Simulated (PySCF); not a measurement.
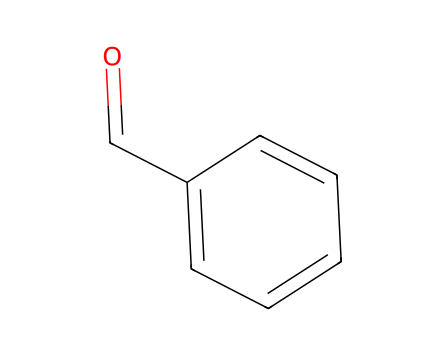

(Drawn from a calculation with PySCF.)

A structural formula.

Q: Give its SMILES.

A: O=Cc1ccccc1

Q: What is the molecular formula?

A: C7H6O.

Q: An optimisation with PBE0-D3(BJ)/def2-SVP gave a structure of which point group?

A: Cs. Other conformers may differ.

The PBE0-D3(BJ)/def2-SVP geometry optimisation behind this (14 atoms in its input) took 28 s (wall time) on one thread (processor not recorded).
